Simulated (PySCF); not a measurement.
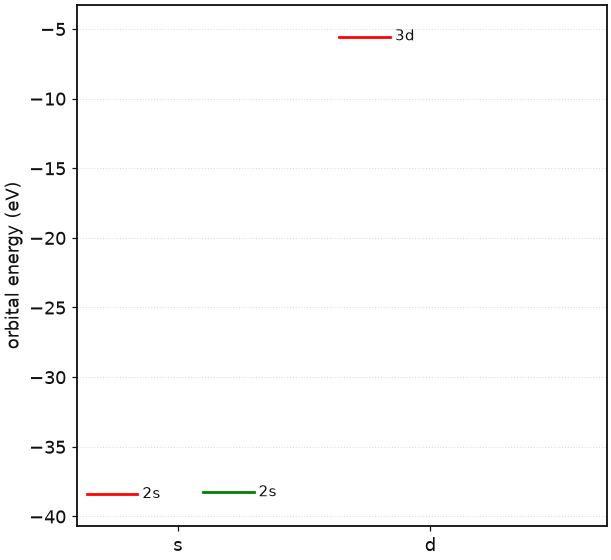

**Figure 1.** Orbital energies of the mean field, from the top down to −38.4 eV, by angular momentum, α spin at the left of each column and β at the right; ×n counts the orbitals under one label. Empty levels that the record names by l alone aren't drawn. The highest filled orbital is 3d α at −5.55 eV, the lowest empty one p α at −16.1 eV.

# C⁺: atomic calculation

C⁺, configuration 1s2 2s2 3d1, multiplicity 2. Computed at this level: unrestricted HF, aug-cc-pCVTZ-DK, spin-free X2C-1e, Gaussian nucleus (PySCF).

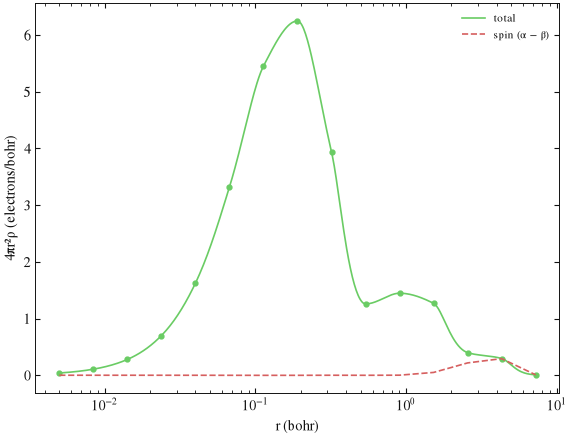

**Figure 2.** Spherically averaged radial density 4πr²ρ of the mean field and its spin part; markers are the stored points, which are sparse, and the line is a monotone interpolation between them. The largest stored value is 6.25 electrons/bohr at r = 0.19 bohr. Root-mean-square radii of the shells: 1s 0.310, 2s 1.50, 3d 3.99 bohr.

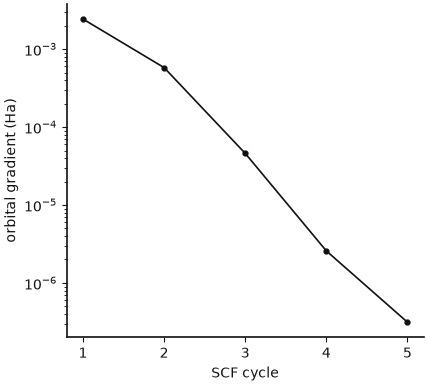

**Figure 3.** Convergence: orbital gradient against the SCF cycle. The residual falls at every step. It goes from 0.0024 to 3.1×10⁻⁷ in 5 steps.

These pictures come from the run below.

**The input**
```python
from pyscf import gto, scf, dft, mp, cc
import basis_set_exchange as bse
mol = gto.M(atom="C 0 0 0", charge=1, spin=1, symmetry="D2h",
            basis=gto.basis.parse(bse.get_basis("aug-cc-pCVTZ-DK", elements=["C"], fmt="nwchem")),
            nucmod="G")
mf = scf.UHF(mol).sfx2c1e()
mf.irrep_nelec = {'Ag': (2, 2), 'B1g': (1, 0)}
mf.kernel()
```

The script is an equivalent of what the driver set up; the driver started from orbitals of its own, so the log can be shorter than this script's would be, and it computed the properties (radii, ⟨L²⟩, response) afterwards. It held the occupations shell by shell, which the script's counts by irreducible representation don't always enforce.

**Log (extracts)**
```
damping factor = 0
level_shift factor = 0
DIIS = <class 'pyscf.scf.diis.CDIIS'>
diis_start_cycle = 1
diis_space = 10
diis_damp = 0
SCF conv_tol = 1e-09
SCF conv_tol_grad = None
number electrons alpha = 3  beta = 2
cycle= 1 E= -36.6263198561912  delta_E= -8.2e-05  |g|= 0.00243  |ddm|= 0.0105
cycle= 2 E= -36.6263238811478  delta_E= -4.02e-06  |g|= 0.000579  |ddm|= 0.00223
cycle= 3 E= -36.6263241321294  delta_E= -2.51e-07  |g|= 4.6e-05  |ddm|= 0.000689
cycle= 4 E= -36.6263241337337  delta_E= -1.6e-09  |g|= 2.58e-06  |ddm|= 7.67e-05
cycle= 5 E= -36.6263241337416  delta_E= -7.95e-12  |g|= 3.14e-07  |ddm|= 7.74e-06
converged SCF energy = -36.6263241337416  <S^2> = 0.75010564  2S+1 = 2.0001056
```

**Key numbers**

```
      quantity                      value
       outcome                  converged
  total energy         −36.626324 hartree
          ⟨S²⟩                      0.750
          ⟨L²⟩                       6.00
SCF iterations                          5
      hardware  1 CPU thread, shared host
      CPU time    2.4 s (integrals apart)
```

**Remarks**

The driver held the occupations shell by shell, and empty p levels lie below the filled 3d. This is not the ground configuration of the species. To bear in mind: unstable response matrix: no polarizability.
